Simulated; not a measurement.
Input

```
crystal:
  periodic: [false, false, false]
  atoms:
    - { symbol: C, position_ang: [-1.24, -1.6101, 0.284] }
    - { symbol: B, position_ang: [-0.2025, -0.5779, 0.855] }
    - { symbol: O, position_ang: [1.1819, -0.2713, 1.0878] }
    - { symbol: Si, position_ang: [0.7478, 1.1849, 0.4536] }
    - { symbol: "N", position_ang: [1.3069, 1.3276, -1.2269] }
    - { symbol: H, position_ang: [-2.2873, -1.0691, 0.3196] }
    - { symbol: H, position_ang: [-1.2698, -2.4974, 0.8738] }
    - { symbol: H, position_ang: [-1.0044, -1.7853, -0.79] }
    - { symbol: H, position_ang: [1.0178, 2.2569, 1.4535] }
    - { symbol: H, position_ang: [1.0728, 2.3032, -1.5025] }
    - { symbol: H, position_ang: [0.7422, 0.6816, -1.787] }
basis:
  gaussian: { orbitals: def2-SVP }
hamiltonian:
  xc: b3lyp
  dispersion: d4
relax:
  f_tol: 0.015
  max_steps: 40
output:
  orbitals: {}
```

Launched as:

```sh
dft run input.yaml --threads 2 --pin off --max-ram 3072MiB --backend cpu --events-out ev --progress --plain --runs-dir out
```

The fields are those of the run's last geometry, not of the input's.

Computed with RKS B3LYP-D4/def2-SVP.

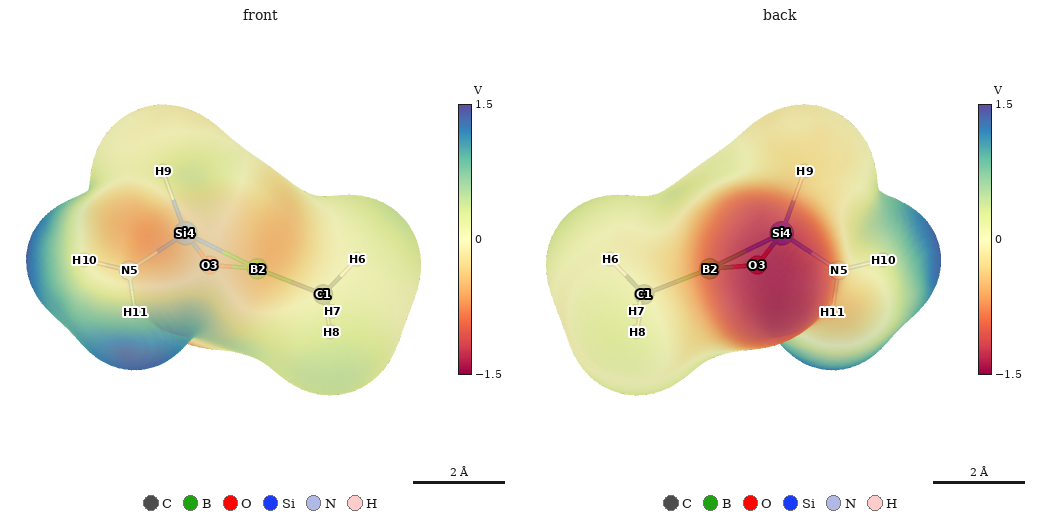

CH$_{6}$BNOSi (SMILES CB1O[SiH]1N). The electrostatic potential painted on the density surface at 0.001 e/bohr³, seen from the front and from behind; red is negative and blue positive.

Question: Which sites attract a positive test charge, and which a negative one?

Answer: A positive charge is drawn to the negative regions and a negative charge to the positive ones. The most negative region (about −1.5 V, or −35 kcal/mol for a unit charge) lies over O3, the most positive (about +1.4 V, or +32 kcal/mol for a unit charge) over H10 and H11. O3 is a likely acceptor of a hydrogen bond.

The B3LYP-D4/def2-SVP relaxation behind this (11 atoms in its input) took 39 s of wall time on 2 threads of AMD EPYC 7R13 (Zen 3), with a peak memory of 0.25 GiB. The host was shared, so the time is rough. The program was a development build.
